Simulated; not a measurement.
Input

```
crystal:
  periodic: [false, false, false]
  atoms:
    - {symbol: C, position_ang: [1.329360, 0.541653, -1.470062]}
    - {symbol: C, position_ang: [1.580117, -0.033014, -0.078309]}
    - {symbol: C, position_ang: [0.971560, 0.771776, 1.019593]}
    - {symbol: C, position_ang: [1.396059, 1.194268, 2.235286]}
    - {symbol: Cl, position_ang: [-0.450234, 0.619596, -1.857545]}
    - {symbol: Ge, position_ang: [-0.704881, 1.662061, 1.419780]}
    - {symbol: O, position_ang: [0.456694, 1.907863, 2.912207]}
    - {symbol: H, position_ang: [1.703585, 1.570309, -1.560408]}
    - {symbol: H, position_ang: [1.777186, -0.080853, -2.255963]}
    - {symbol: H, position_ang: [1.207214, -1.074301, -0.066339]}
    - {symbol: H, position_ang: [2.676681, -0.095185, 0.055775]}
    - {symbol: H, position_ang: [2.363641, 1.044921, 2.736290]}
    - {symbol: H, position_ang: [-1.062235, 3.034144, 0.820252]}
    - {symbol: H, position_ang: [-1.962715, 0.876995, 1.838750]}
basis:
  gaussian:
    orbitals: def2-SVPD
magnetization:
  spin_polarized: false
output: {forces: true, orbitals: {seedname: orbitals}}
hamiltonian:
  xc: {name: PBE0}
```

Launched as:

```sh
dft run input.yaml --threads 4 --pin off --max-ram 7830MiB --events-out events.jsonl --progress --plain --runs-dir runs
```

Geometry: B3LYP/def2-SVP.

Method: isolated molecule in a Gaussian basis; Kohn-Sham density functional theory, functional PBE0.

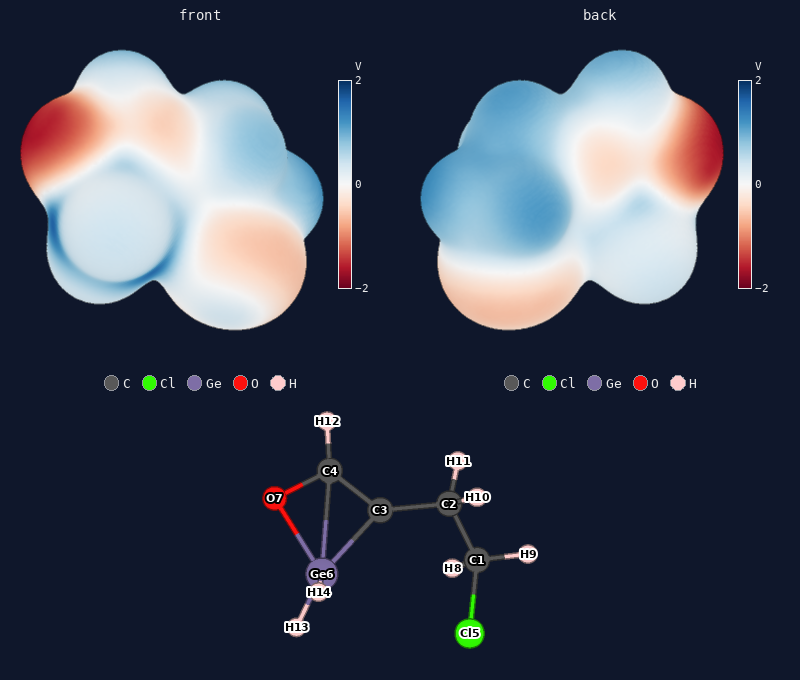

C4H7ClGeO. The electrostatic potential painted on the density surface at 0.002 e/bohr³, seen from the front and from behind; red is negative and blue positive. The bare structure is drawn below in the same view.

> Which sites attract a positive test charge, and which a negative one?

A positive charge is drawn to the negative regions and a negative charge to the positive ones. The most negative region (about −1.7 V) lies over O7, the most positive (about +1.4 V) over Ge6. Cl5 shows a σ-hole: about +0.3 V at the tip opposite its bond, against about −0.3 V on its flanks. O7 is a likely acceptor of a hydrogen bond.

> How polar is the molecule by this calculation?

Its dipole moment is 2.17 D.

Time and hardware: the run behind this (14 atoms in its input) took 8.4 s (wall time) on 4 threads of Arm Neoverse V1. The host was shared with other jobs. The program was a development build.
